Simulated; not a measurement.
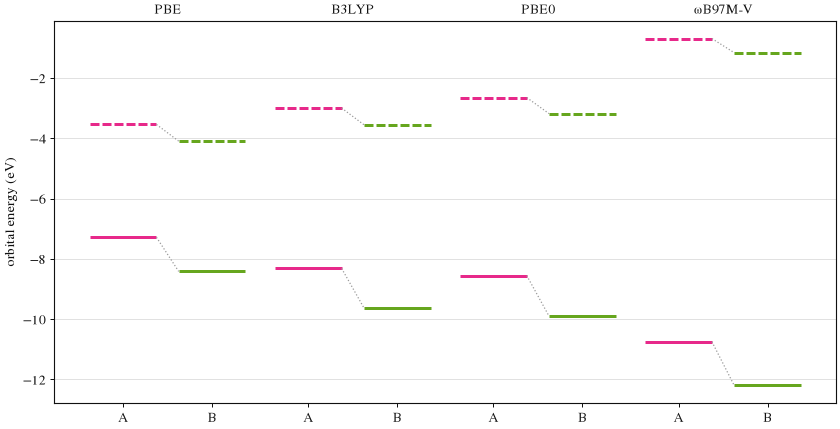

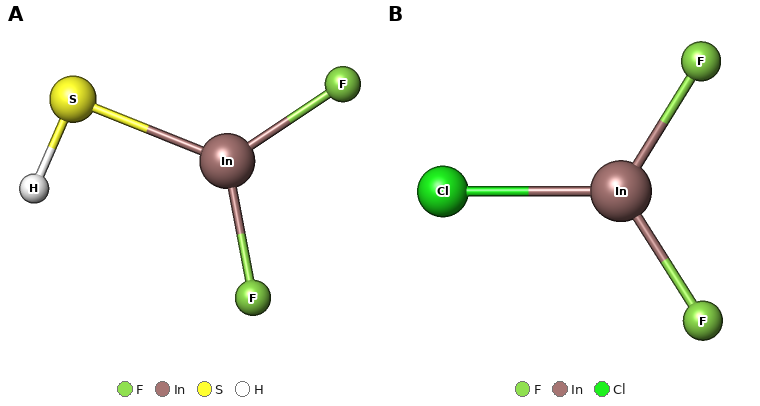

One change: A, InHSF₂ (SMILES [F][In]([F])[SH]), becomes B, InClF₂ (SMILES [F][In]([F])[Cl]). SH on In is replaced by Cl. HOMO (solid) and LUMO (dashed) computed in def2-TZVPP at PBE0-D4/def2-TZVP geometries, both minima by their frequencies, gas phase.

**What does the change do to HOMO and LUMO?**

PBE: the HOMO falls by 1.13 eV, the LUMO falls by 0.55 eV, and the separation goes from 3.74 to 4.32 eV. B3LYP: the HOMO falls by 1.31 eV, the LUMO falls by 0.55 eV, and the separation goes from 5.32 to 6.07 eV. PBE0: the HOMO falls by 1.34 eV, the LUMO falls by 0.53 eV, and the separation goes from 5.91 to 6.72 eV. ωB97M-V: the HOMO falls by 1.45 eV, the LUMO falls by 0.47 eV, and the separation goes from 10.06 to 11.04 eV.

**Do the functionals agree on the effect?**

They agree on the direction for both levels; the HOMO shift lies between −1.45 and −1.13 eV and the LUMO shift between −0.55 and −0.47 eV, while the separations themselves differ by up to 6.7 eV between functionals.

Known limits of this run: core potentials past krypton; spin-orbit coupling is left out, and with In it can shift these values.
